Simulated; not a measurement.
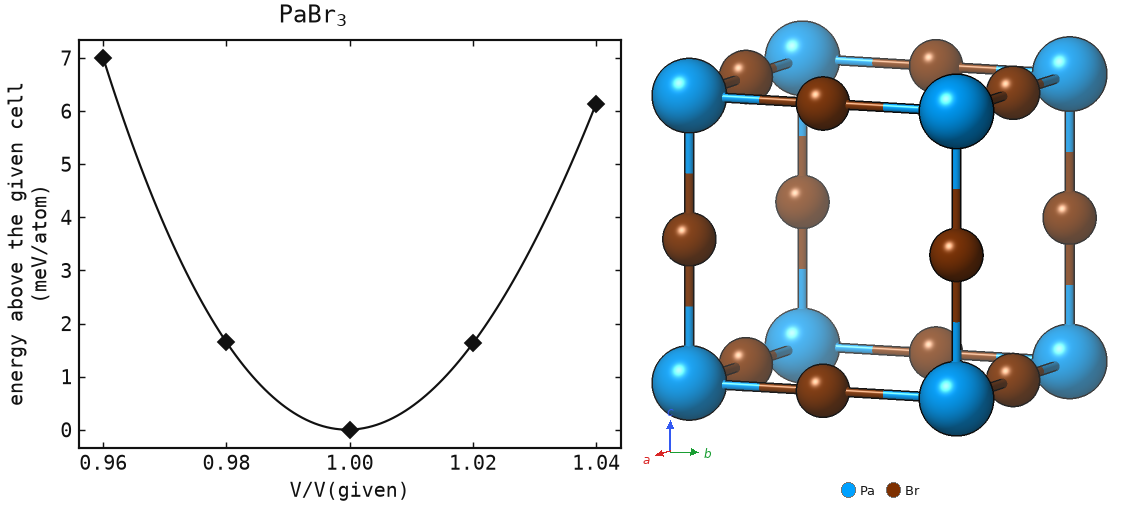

Plotted: energy above the given cell against V/V(given) for PaBr₃, space group Pm-3m (No. 221) (cell built by us, not taken from a database). The conventional cell is drawn beside the plot.

The given structure:
```
CELL_PARAMETERS angstrom
5.64920 0.00000 0.00000
0.00000 5.64920 0.00000
0.00000 0.00000 5.64920
ATOMIC_POSITIONS crystal
Pa 0.00000 0.00000 0.00000
Br 0.50000 0.00000 0.00000
Br 0.00000 0.00000 0.50000
Br 0.00000 0.50000 0.00000
```

Computed with an electronic-structure code: plane-wave density functional theory, PAW datasets, Gaussian smearing 0.05 eV: equation of state, the given cell scaled in volume with shape and atoms relaxed at each volume (as far as symmetry leaves them free); third-order Birch-Murnaghan fit. Level: PBEsol, collinear spin, no spin-orbit coupling. The state reached is ferromagnetic.

PAW set soft_2; wave cutoff 420 eV; k mesh 6×6×6.

V(given) is 45.07 Å³/atom.

From this curve and the settings, what does the calculation give for the pressure and largest site moment at the same points?

The pressure falls from 1.316 GPa at V/V(given) 0.96 to −1.026 GPa at 1.04, and changes sign near 1.00. The largest site moment rises from 1.411 μB at V/V(given) 0.96 to 1.520 μB at 1.04.

```tsv
V/V(given)	pressure (GPa)	largest site moment (μB)
0.96	1.316	1.411
0.98	0.618	1.439
1.00	0.000	1.467
1.02	-0.545	1.494
1.04	-1.026	1.520
```

Limits of the calculation: the potential is rough where the density is thin (voids or gaps).

Cost: 5 of the runs behind this (inputs of 4 atoms) needed 7.8 to 22 s of wall time each (median 8.3 s), on 4 threads of Intel Xeon Platinum 8259CL (Skylake/Cascade Lake). Launch command: `dft run input.yaml --threads 4 --pin off --max-ram 4096MiB --backend cpu --events-out ev --progress --plain --runs-dir out`. The hosts were shared, so the times are rough. The program was a development build.
